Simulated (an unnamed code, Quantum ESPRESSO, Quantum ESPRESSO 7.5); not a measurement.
**BaO(001): dielectric constant from slabs in a field**

Wanted: electronic and ionic screening from finite-field slabs, the first being BaO(001), 5 layers.

Calculated with Quantum ESPRESSO 7.5; plane-wave DFT, LDA, GBRV ultrasoft pseudopotentials (geometry by the unnamed code with PAW datasets; geometry under PBE).

**1. Starting point**

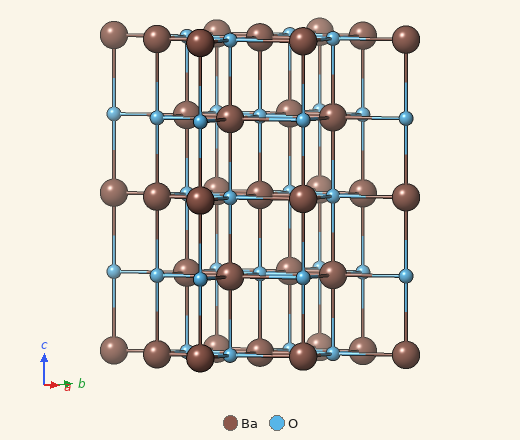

The cell as given, from the side, with the c axis up (barium brown, oxygen blue). 2×2×1 cells are drawn. Some periodic images of atoms are drawn too.

The cell holds 10 atoms: 5 Ba and 5 O. Cell: a = 3.967 Å, b = 3.967 Å, c = 27.220 Å, α = 90.0°, β = 90.0°, γ = 90.0°. It derives from BaO. Vacuum lies along c.

**2. Relaxation with the unnamed code, 5 layers**

A relaxation in the unnamed code fixes the structure of this slab for the runs on it.

Contents of input.yaml:

```yaml
crystal:
  lattice:
    - [3.9668690425, 0.0, 0.0]
    - [0.0, 3.9668690425, 0.0]
    - [0.0, 0.0, 27.22]
  atoms:
    - { symbol: Ba, position: [0.0, 0.0, 0.293901543] }
    - { symbol: O, position: [0.5, 0.5, 0.293901543] }
    - { symbol: Ba, position: [0.5, 0.5, 0.3969507715] }
    - { symbol: O, position: [0.0, 0.0, 0.3969507715] }
    - { symbol: Ba, position: [0.0, 0.0, 0.5] }
    - { symbol: O, position: [0.5, 0.5, 0.5] }
    - { symbol: Ba, position: [0.5, 0.5, 0.6030492285] }
    - { symbol: O, position: [0.0, 0.0, 0.6030492285] }
    - { symbol: Ba, position: [0.0, 0.0, 0.706098457] }
    - { symbol: O, position: [0.5, 0.5, 0.706098457] }
kpoints:
  mp_grid: { grid: [6, 6, 1] }
hamiltonian:
  xc: pbe
scf:
  occupations: { method: fixed }
  convergence: { dr2_threshold: 1.0e-09 }
efield:
  axis: 3
  dipole_correction: true
  ramp_position: 0.97
  ramp_width: 0.04
relax:
  f_tol: 0.003
output:
  write_potential: true
  write_density: true
  volumetric_format: npy
```

The run is started by

```sh
dft run input.yaml --threads 8 --pin off --max-ram 16384MiB --backend cpu --events-out ev --progress --plain --runs-dir out
```

Numbers of over 12 decimals in the logs are rounded to 6 here.

The log of the run:

```text
Engine: dft, aarch64-unknown-linux-gnu
Pseudopotentials: kind: paw
Pseudopotential: Ba, paw, valence charge 10, recommended cutoff 420 eV (normal), Ba.paw
Pseudopotential: O, paw, valence charge 6, recommended cutoff 420 eV (normal), O.paw
Functional definition: PBE
  parameter kappa = 0.804
  parameter beta = 0.066725
  exchange = pbe_x(kappa = kappa, mu = beta*pi^2/3)
  correlation = pbe_c(beta = beta)
Crystal: 10 atoms, lattice volume = 428.335 Å³
Basis set: ecut = 420 eV, 8395 PW (Γ), exchange–correlation on 54×54×384 points (8 copies of the dense FFT grid, shifted against one another)
Bands: 50, of which v1, the nominal top of the filled ones, is band 40 counted from 1 (39 counted from 0)
Symmetry: 8 space group operations
k-points: 10 of 36
Non-local potential: Ba, projectors of the file, l = 0: 3, l = 1: 2, l = 2: 2, l = 3: 2
Non-local potential: O, projectors of the file, l = 0: 2, l = 1: 2, l = 2: 1
PAW form: soft (Blöchl's): semilocal exchange-correlation on the pseudo side does not see the compensation charge
PAW one-centre angular grid: Ba, 194 points (default); XC on 64 Gauss nodes
PAW one-centre angular grid: O, 110 points (default); XC on 64 Gauss nodes
Initial density: superposition of atomic densities (neutral atoms: chi_scale 0, normalization atom), corrected by the library's trained network
Initial wavefunctions: pseudopotential atomic-orbital guess
Functional: x = pbe(κ = 0.804, μ = 0.219515), c = pbe(β = 0.066725)
SCF iter   1: F=—  HF=-32596.927200 eV  |F-HF|=—  |Δ(HF+E_count)|=         —  Δρ=8.47e-4  dr2=1.77e-2  ethr=1.77e-3  p=0.002 e·Å  D=6.39e-4 V/Å  ΔV_dip=-0.02 eV  dr2_dipole=3.64e-6  V_vac-E_F(+/−)=3.25/3.27 eV  ⟨swp⟩=6.7  Hψ=2259  notcnv=0  defer=72
efield: sawtooth ramp at fractional position 0.9700 (set: `efield.ramp_position`, or a place that a band, a saddle search or an elastic batch's reference lends), width 0.0400; the density the first Hamiltonian is built on has a dipole p = 0.002 e·Å; the dipole correction subtracts the counter field D = 6.39e-4 V/Å, which shifts the + side's vacuum level by -0.02 eV against the − side's; the planar-averaged density in the ramp window peaks in size at 4.9e-5 e/Å³
preconditioner: auto → Resta (q_TF=auto, 2.063 Å⁻¹)  ε∞=2.7  [insulator: Δε(μ)=2.156 eV  Ē_g=11.548 eV  n_scr=60 (ndim 8)  ℏωp=15.0 eV  f_vac=0.457  ε∞_Penn≈2.7  vacuum switching on, ρ_ref=9.7e-3 e/Å³]
SCF iter   2: F=—  HF=-32596.927792 eV  |F-HF|=—  |Δ(HF+E_count)|=   5.92e-4  Δρ=7.67e-4  dr2=2.65e-3  ethr=2.21e-5  p=0.000 e·Å  D=1.03e-4 V/Å  ΔV_dip=-0.00 eV  dr2_dipole=2.47e-9  V_vac-E_F(+/−)=3.30/3.31 eV  ⟨swp⟩=4.2  Hψ=954  notcnv=0  defer=80
density mixer auto → msr1: gapped (density of states about μ 0.05 of a free-electron gas's, 60 screened modes)
SCF iter   3: F=—  HF=-32596.928593 eV  |F-HF|=—  |Δ(HF+E_count)|=   8.01e-4  Δρ=5.06e-4  dr2=1.28e-3  ethr=3.32e-6  p=0.000 e·Å  D=1.22e-5 V/Å  ΔV_dip=-0.00 eV  dr2_dipole=4.16e-8  V_vac-E_F(+/−)=3.35/3.35 eV  ⟨swp⟩=3.1  Hψ=835  notcnv=0  defer=80
SCF iter   4: F=—  HF=-32596.928747 eV  |F-HF|=—  |Δ(HF+E_count)|=   1.55e-4  Δρ=1.53e-4  dr2=1.21e-4  ethr=1.60e-6  p=-0.000 e·Å  D=-1.68e-5 V/Å  ΔV_dip=0.00 eV  dr2_dipole=3.25e-8  V_vac-E_F(+/−)=3.35/3.35 eV  ⟨swp⟩=2.9  Hψ=691  notcnv=0  defer=80
SCF iter   5: F=—  HF=-32596.928901 eV  |F-HF|=—  |Δ(HF+E_count)|=   1.53e-4  Δρ=7.41e-5  dr2=2.06e-5  ethr=1.52e-7  p=-0.000 e·Å  D=-2.18e-6 V/Å  ΔV_dip=0.00 eV  dr2_dipole=2.66e-11  V_vac-E_F(+/−)=3.36/3.36 eV  ⟨swp⟩=2.7  Hψ=799  notcnv=0  defer=79
SCF iter   6: F=—  HF=-32596.928898 eV  |F-HF|=—  |Δ(HF+E_count)|=   2.55e-6  Δρ=2.98e-5  dr2=3.66e-6  ethr=2.57e-8  p=-0.000 e·Å  D=-1.43e-6 V/Å  ΔV_dip=0.00 eV  dr2_dipole=1.33e-10  V_vac-E_F(+/−)=3.36/3.36 eV  ⟨swp⟩=2.0  Hψ=815  notcnv=0  defer=78
SCF iter   7: F=—  HF=-32596.929211 eV  |F-HF|=—  |Δ(HF+E_count)|=   3.13e-4  Δρ=5.89e-6  dr2=1.63e-7  ethr=4.58e-9  p=-0.000 e·Å  D=-6.81e-7 V/Å  ΔV_dip=0.00 eV  dr2_dipole=1.89e-11  V_vac-E_F(+/−)=3.36/3.36 eV  ⟨swp⟩=2.1  Hψ=749  notcnv=0  defer=75
SCF iter   8: F=—  HF=-32596.929211 eV  |F-HF|=—  |Δ(HF+E_count)|=   5.25e-7  Δρ=1.86e-6  dr2=1.70e-8  ethr=2.03e-10  p=0.000 e·Å  D=1.47e-6 V/Å  ΔV_dip=-0.00 eV  dr2_dipole=9.99e-13  V_vac-E_F(+/−)=3.36/3.36 eV  ⟨swp⟩=2.0  Hψ=860  notcnv=0  defer=75
SCF iter   9: F=—  HF=-32596.929211 eV  |F-HF|=—  |Δ(HF+E_count)|=   5.08e-8  Δρ=1.54e-6  dr2=9.94e-9  ethr=2.13e-11  p=0.000 e·Å  D=1.12e-6 V/Å  ΔV_dip=-0.00 eV  dr2_dipole=5.02e-12  V_vac-E_F(+/−)=3.36/3.36 eV  ⟨swp⟩=2.0  Hψ=820  notcnv=0  defer=75
SCF iter  10: F=-32596.929211 eV  HF=-32596.929211 eV  |F-HF|=1.46e-10  |Δ(HF+E_count)|=   1.48e-9  Δρ=3.40e-7  dr2=5.15e-10  ethr=1.25e-12  p=0.000 e·Å  D=1.54e-6 V/Å  ΔV_dip=-0.00 eV  dr2_dipole=1.68e-13  V_vac-E_F(+/−)=3.36/3.36 eV  ⟨swp⟩=6.4  Hψ=3272  notcnv=0
SCF 1 converged in 10 iterations: F = -32596.929211 eV  dr2 = 5.15e-10
  greatest PAW one-centre occupation: 0.955 electrons in one spin orbital (limit 2), on the Ba atom at site 6 (counted from 0), in its partial waves of l = 0
relax step   1: F+E_penalty+E_count = -32596.92921138 eV  Δ(F+E_penalty+E_count) = +0.000e0 eV  max|allowed force component| = 6.097e-1 eV/Å  Δτ_max = 0.0000 Å  (10 SCF iters, accepted)
Initial density: handed on by an earlier stage of this run
Initial wavefunctions: those handed on with the density
iter 1 solved again at ethr=1.15e-3 eV; its pass at ethr=3.10e-3 eV (dr2=9.20e-1 eV) is discarded
SCF iter   1: F=—  HF=-32597.237701 eV  |F-HF|=—  |Δ(HF+E_count)|=         —  Δρ=7.00e-3  dr2=9.25e-1  ethr=1.15e-3  p=0.000 e·Å  D=7.75e-7 V/Å  ΔV_dip=-0.00 eV  dr2_dipole=2.12e-12  V_vac-E_F(+/−)=3.63/3.63 eV  ⟨swp⟩=1.0  Hψ=1980  notcnv=0  defer=51
efield: sawtooth ramp at fractional position 0.9700 (set: `efield.ramp_position`, or a place that a band, a saddle search or an elastic batch's reference lends), width 0.0400; the density the first Hamiltonian is built on has a dipole p = 0.000 e·Å; the dipole correction subtracts the counter field D = 7.75e-7 V/Å, which shifts the + side's vacuum level by -0.00 eV against the − side's; the planar-averaged density in the ramp window peaks in size at 7.8e-7 e/Å³
preconditioner: auto → Resta (q_TF=auto, 2.063 Å⁻¹)  ε∞=2.7  [insulator: Δε(μ)=2.360 eV  Ē_g=11.561 eV  n_scr=60 (ndim 8)  ℏωp=15.0 eV  f_vac=0.454  ε∞_Penn≈2.7  vacuum switching on, ρ_ref=9.7e-3 e/Å³]
[...]
SCF 3 converged in 12 iterations: F = -32597.078597 eV  dr2 = 5.07e-11
relax step   3: F+E_penalty+E_count = -32597.07859713 eV  Δ(F+E_penalty+E_count) = -1.071e-1 eV  max|allowed force component| = 3.856e-2 eV/Å  Δτ_max = 0.1893 Å  (12 SCF iters, accepted)
[...]
relax step   4: F+E_penalty+E_count = -32597.08141843 eV  Δ(F+E_penalty+E_count) = -2.821e-3 eV  max|allowed force component| = 2.410e-2 eV/Å  Δτ_max = 0.0310 Å  (10 SCF iters, accepted)
[...]
relax step   5: F+E_penalty+E_count = -32597.08157206 eV  Δ(F+E_penalty+E_count) = -1.536e-4 eV  max|allowed force component| = 8.313e-3 eV/Å  Δτ_max = 0.0077 Å  (8 SCF iters, accepted)
SCF iter   1: F=—  HF=-32597.081271 eV  |F-HF|=—  |Δ(HF+E_count)|=         —  Δρ=3.33e-5  dr2=8.98e-6  ethr=4.15e-7  p=0.000 e·Å  D=9.62e-7 V/Å  ΔV_dip=-0.00 eV  dr2_dipole=3.14e-15  V_vac-E_F(+/−)=3.18/3.18 eV  ⟨swp⟩=2.5  Hψ=864  notcnv=0  defer=77
efield: sawtooth ramp at fractional position 0.9700 (set: `efield.ramp_position`, or a place that a band, a saddle search or an elastic batch's reference lends), width 0.0400; the density the first Hamiltonian is built on has a dipole p = 0.000 e·Å; the dipole correction subtracts the counter field D = 9.62e-7 V/Å, which shifts the + side's vacuum level by -0.00 eV against the − side's; the planar-averaged density in the ramp window peaks in size at 7.5e-7 e/Å³
preconditioner: auto → Resta (q_TF=auto, 2.063 Å⁻¹)  ε∞=2.7  [insulator: Δε(μ)=2.192 eV  Ē_g=11.415 eV  n_scr=60 (ndim 8)  ℏωp=15.0 eV  f_vac=0.467  ε∞_Penn≈2.7  vacuum switching on, ρ_ref=9.4e-3 e/Å³]
SCF iter   2: F=—  HF=-32597.081271 eV  |F-HF|=—  |Δ(HF+E_count)|=   1.15e-7  Δρ=1.75e-5  dr2=2.10e-6  ethr=1.12e-8  p=0.000 e·Å  D=9.50e-7 V/Å  ΔV_dip=-0.00 eV  dr2_dipole=8.26e-17  V_vac-E_F(+/−)=3.18/3.18 eV  ⟨swp⟩=2.0  Hψ=707  notcnv=0  defer=41  κ⁻¹=1.0e0(r=1)
density mixer auto → broyden: gapped, where msr1 would fit the directions that read negative (density of states about μ 0.06 of a free-electron gas's, 60 screened modes)
SCF iter   3: F=—  HF=-32597.081583 eV  |F-HF|=—  |Δ(HF+E_count)|=   3.12e-4  Δρ=1.33e-5  dr2=8.12e-7  ethr=2.62e-9  p=0.000 e·Å  D=9.45e-7 V/Å  ΔV_dip=-0.00 eV  dr2_dipole=4.38e-14  V_vac-E_F(+/−)=3.18/3.18 eV  ⟨swp⟩=2.0  Hψ=721  notcnv=0  defer=40  κ⁻¹=4.3e-1(r=2)
SCF iter   4: F=—  HF=-32597.081583 eV  |F-HF|=—  |Δ(HF+E_count)|=   1.43e-7  Δρ=3.65e-6  dr2=6.75e-8  ethr=1.02e-9  p=0.000 e·Å  D=9.14e-7 V/Å  ΔV_dip=-0.00 eV  dr2_dipole=2.79e-14  V_vac-E_F(+/−)=3.18/3.18 eV  ⟨swp⟩=2.0  Hψ=715  notcnv=0  defer=40  κ⁻¹=1.9e-2(r=3)
SCF iter   5: F=—  HF=-32597.081583 eV  |F-HF|=—  |Δ(HF+E_count)|=   2.64e-9  Δρ=1.19e-6  dr2=5.51e-9  ethr=8.43e-11  p=0.000 e·Å  D=9.52e-7 V/Å  ΔV_dip=-0.00 eV  dr2_dipole=1.81e-14  V_vac-E_F(+/−)=3.18/3.18 eV  ⟨swp⟩=2.6  Hψ=822  notcnv=0  defer=40  κ⁻¹=1.6e-3(r=4)
SCF iter   6: F=—  HF=-32597.081583 eV  |F-HF|=—  |Δ(HF+E_count)|=   2.00e-9  Δρ=6.93e-7  dr2=1.83e-9  ethr=1.25e-12  p=0.000 e·Å  D=9.28e-7 V/Å  ΔV_dip=-0.00 eV  dr2_dipole=1.96e-14  V_vac-E_F(+/−)=3.18/3.18 eV  ⟨swp⟩=7.3  Hψ=2876  notcnv=0  κ⁻¹=7.8e-4(r=5)
SCF iter   7: F=-32597.081583 eV  HF=-32597.081583 eV  |F-HF|=1.06e-10  |Δ(HF+E_count)|=  4.80e-10  Δρ=1.98e-7  dr2=9.89e-11  ethr=1.25e-12  p=0.000 e·Å  D=8.97e-7 V/Å  ΔV_dip=-0.00 eV  dr2_dipole=3.51e-16  V_vac-E_F(+/−)=3.18/3.18 eV  ⟨swp⟩=7.0  Hψ=2678  notcnv=0
SCF 6 converged in 7 iterations: F = -32597.081583 eV  dr2 = 9.89e-11
relax step   6: F+E_penalty+E_count = -32597.08158312 eV  Δ(F+E_penalty+E_count) = -1.106e-5 eV  max|allowed force component| = 2.633e-4 eV/Å  Δτ_max = 0.0011 Å  (7 SCF iters, accepted)
NSCF: frozen V_eff on 10 k-points
the band table was solved once a step of the walk had ended and its energy, with any forces and stress, was formed, with the checks that follow a solve (2878 applications of the Hamiltonian). They found nothing against the state; the energy, forces and stress were not computed again (output.eigenvalues in the input reference)
WARN: The input density's exchange-correlation potential varies sharply where the density is thin. Do not read a vacuum level from v_tot or v_xc, or from such a field of the output density. On a cell that repeats whose density bears no net charge and no dipole along the vacuum's axis use v_es (v_loc + v_h of the components); under efield.dipole_correction with no amplitude use v_es + v_field, which holds any external [...]
SCF converged after 7 iterations
Stability not checked: this state was not tested for a lower state beside it, because the mixer in use, unlike msr1, does not test its closes by its own steps (another_mixer; see scf.mixing.algorithm and scf.lower_state_search)
Free energy (F): -32597.081583 eV
Harris-Foulkes:  -32597.081583 eV  (|F-HF|=1.06e-10)
Internal energy: -32597.081583 eV  (E = F + TS)
E sigma→0 (E₀):  -32597.081583 eV
Fermi energy:    2.608502 eV
Dipole field:    D = 0.000001 V/Å  (p = 0.000002 e·Å, saw-weighted, corrected)
Work function:   Φ+ = 3.1766 eV   Φ− = 3.1766 eV
Levels:          The Fermi level and band energies are counted from a zero that moves with the ramp; work functions are not
--- Per-component energies (eV) ---
  E_band       = -548.403858
  E_kinetic    = 1717.825171
  E_local      = -45050.763644  (includes V_loc(G=0)·N_el)
  E_nonlocal   = 524.642117
  E_hartree    = 21886.174436
  E_xc         = -1217.191492
  E_vxc        = -1158.936351  (∫ρ·V_xc dr)
  E_paw        = -26916.402677  (= ΣΔE_a)
  E_vpaw       = -353.531827  (= ΣTr[D̂ρ^β])
  E_aug_tail   = 0.011844  (compensation charges beyond the density's cutoff)
  E_efield     = 0.000000  (sawtooth field / dipole correction)
  E_vefield    = -0.000020  (∫n·V_field dr)
  E_ewald      = 16458.622663
  E_smearing   = -0.000000  (= −TS)
  E_closure    = -0.000000  (closes the sum)
  Σ components = -32597.081583   (vs F -32597.081583, Δ=0.00e0)
--- Forces (eV/Å), atoms counted from 1 ---
  atom   1  Ba     0.00000000     0.00000000     0.00012923
  atom   2  O      0.00000000     0.00000000    -0.00008629
  atom   3  Ba     0.00000000     0.00000000    -0.00026332
  atom   4  O     -0.00000000     0.00000000    -0.00008969
  atom   5  Ba    -0.00000000     0.00000000     0.00000077
  atom   6  O     -0.00000000     0.00000000     0.00000011
  atom   7  Ba    -0.00000000     0.00000000     0.00026234
  atom   8  O     -0.00000000     0.00000000     0.00008962
  atom   9  Ba    -0.00000000     0.00000000    -0.00012873
  atom  10  O     -0.00000000     0.00000000     0.00008591
  max |Σ_I F_I| component: 5.12e-8 eV/Å
--- Band table (eV; the first three rows and the last of 10) ---
  k-point 0: bands = [... 36 lower, 2.4685, 2.4827, 2.4827, 2.6085, 4.8018, 4.8386, 4.8921, 5.2413, ... 6 higher]
  k-point 1: bands = [... 36 lower, 2.2165, 2.2261, 2.2328, 2.5725, 5.0760, 5.1508, 5.4490, 5.8283, ... 6 higher]
  k-point 2: bands = [... 36 lower, 1.7679, 1.8903, 2.0660, 2.4456, 5.7883, 5.8406, 6.8981, 6.9129, ... 6 higher]
  k-point 9: bands = [... 36 lower, 2.5554, 2.5907, 2.5907, 2.5951, 5.1210, 5.1210, 6.0444, 6.0444, ... 6 higher]
--- Relaxed structure (6 steps of the walk, 6 accepted, 0 SCFs on fresh bases) ---
  F+E_penalty+E_count = -32597.08158312 eV   max|allowed force component| = 2.633e-4 eV/Å
  atoms:
    - { symbol: Ba, position: [0, 0.0, 0.297719] }
    - { symbol: O, position: [0.500000, 0.500000, 0.302552] }
    - { symbol: Ba, position: [0.500000, 0.500000, 0.397475] }
    - { symbol: O, position: [0, 0.0, 0.394791] }
    - { symbol: Ba, position: [0, 0.0, 0.500000] }
    - { symbol: O, position: [0.500000, 0.500000, 0.500000] }
    - { symbol: Ba, position: [0.500000, 0.500000, 0.602525] }
    - { symbol: O, position: [0, 0.0, 0.605209] }
    - { symbol: Ba, position: [0, 0.0, 0.702281] }
    - { symbol: O, position: [0.500000, 0.500000, 0.697448] }
```

Wall time 16 s (8 threads of Arm Neoverse V2, shared host); peak memory 1.1 GiB; 1.9 min of CPU time.

Relaxation path:

```tsv
step	energy less that of the first step (eV)	largest force component (eV/Å)
1	0.0000	0.6097
2	-0.0423	0.7841
3	-0.1494	0.0386
4	-0.1522	0.0241
5	-0.1524	0.0083
6	-0.1524	0.0003
```

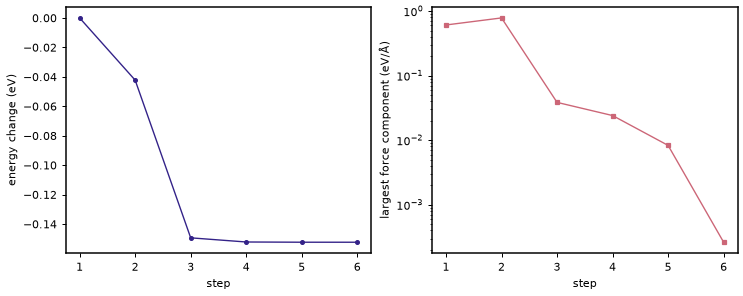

Energy and largest force along the relaxation.

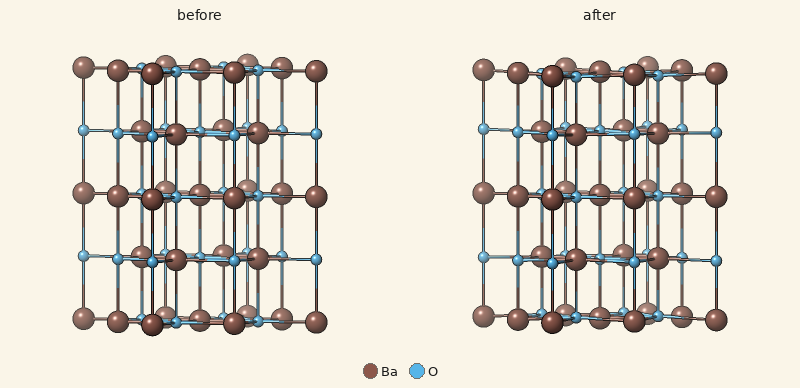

The structure before and after the relaxation, drawn at the same scale.

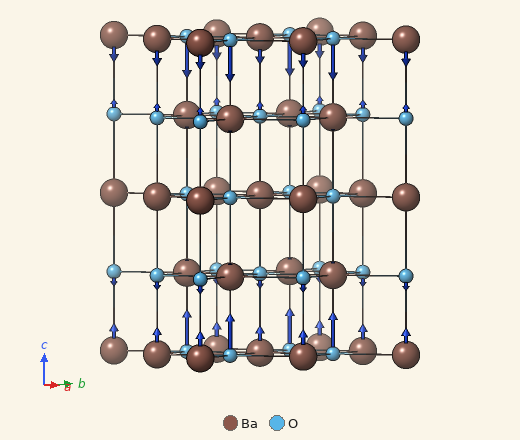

Displacements in the relaxation, exaggerated; the longest in the cell stands for 0.24 Å. 2×2×1 cells are drawn. Some periodic images of atoms are drawn too.

The atoms that moved most (Å):

```tsv
atom	dx	dy	dz	length
O2	0.000	0.000	0.235	0.235
O10	0.000	0.000	-0.235	0.235
Ba9	0.000	0.000	-0.104	0.104
Ba1	0.000	0.000	0.104	0.104
O8	0.000	0.000	0.059	0.059
O4	0.000	0.000	-0.059	0.059
Ba3	0.000	0.000	0.014	0.014
Ba7	0.000	0.000	-0.014	0.014
```

The relaxation lowers the energy by 15 meV an atom.

Read from the output:

```
free energy                                                     : -32597.0816 eV
gap by band count                                               : 2.193 eV
symmetry operations                                             : 8
dipole along the normal                                         : 2.16e-6 e·Å
valence top, on the run's zero                                  : 2.609 eV
vacuum level at the upper face over the valence top of the mesh : 3.177 eV
vacuum level at the lower face over the valence top of the mesh : 3.177 eV
```

[end of part 1 of 7]

[Logs are printed without paths, hosts, clocks, repeated set-up lines and the standing remarks that a program may print on its own settings, such as how far it seeks lower states.]

[Hosts, paths, dates, database ids (printed as entryN), source tags and the programs' standing remarks are cut or masked in the printed files.]

[Maps of the electrostatic potential energy from the unnamed code leave out the sawtooth potential of an applied field or a dipole correction, so their vacuum need not be flat; planar profiles and work functions include it.]
